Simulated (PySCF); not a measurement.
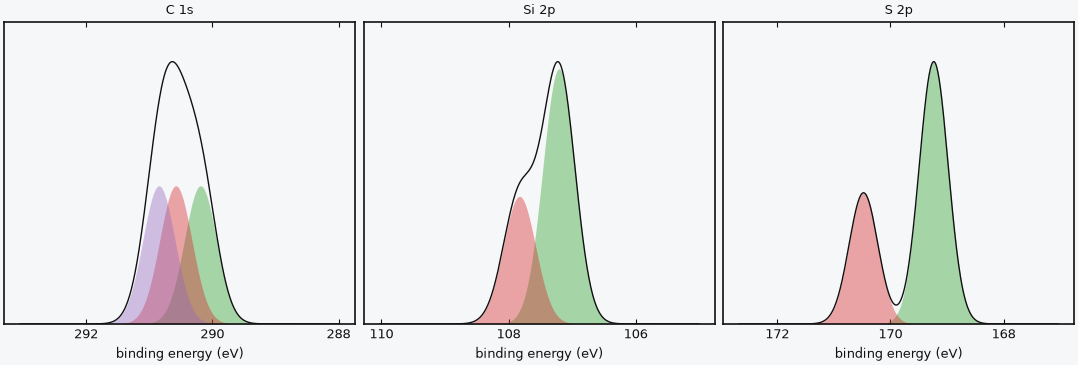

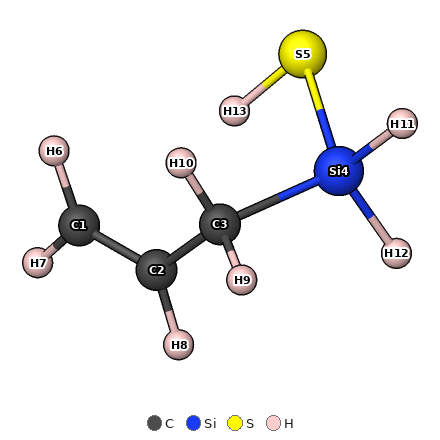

Simulated XPS of C₃H₈SSi, SMILES C=CC[SiH2]S. Vertical core-electron binding energies by ΔSCF (SCAN, pcX-1 on the ionised atom, pcseg-1 elsewhere, spin-free X2C; PySCF, at a PBE0-D3(BJ)/def2-SVP geometry (no frequency check)), gas phase, against the vacuum level. One atom of each kind was ionised; within a panel, areas follow the number of like atoms and 2j + 1 (2p levels are split by first-order spin-orbit coupling, an approximation), each panel is scaled alone, Gaussians of 0.6 eV full width. Only the regions named are shown. Lines closer than the width merge in the curve.

Which atoms give which peak?

Answer.
| level | atoms | binding energy (eV) |
| --- | --- | --- |
| C 1s | C2 | 290.8 |
| C 1s | C3 | 290.6 |
| C 1s | C1 | 290.2 |
| Si 2p1/2 | Si4 | 107.8 |
| Si 2p3/2 | Si4 | 107.2 |
| S 2p1/2 | S5 | 170.5 |
| S 2p3/2 | S5 | 169.2 |

How large is the chemical shift across the C 1s region?

Answer. 0.7 eV, from C1 at 290.2 eV to C2 at 290.8 eV.

Caveats: one conformer of a flexible molecule.

Timing: the PySCF run behind this (13 atoms in its input) needed 64 s of wall time on one thread of Arm Neoverse N1, with a peak memory of 0.55 GiB. The host was shared, so the time is rough.
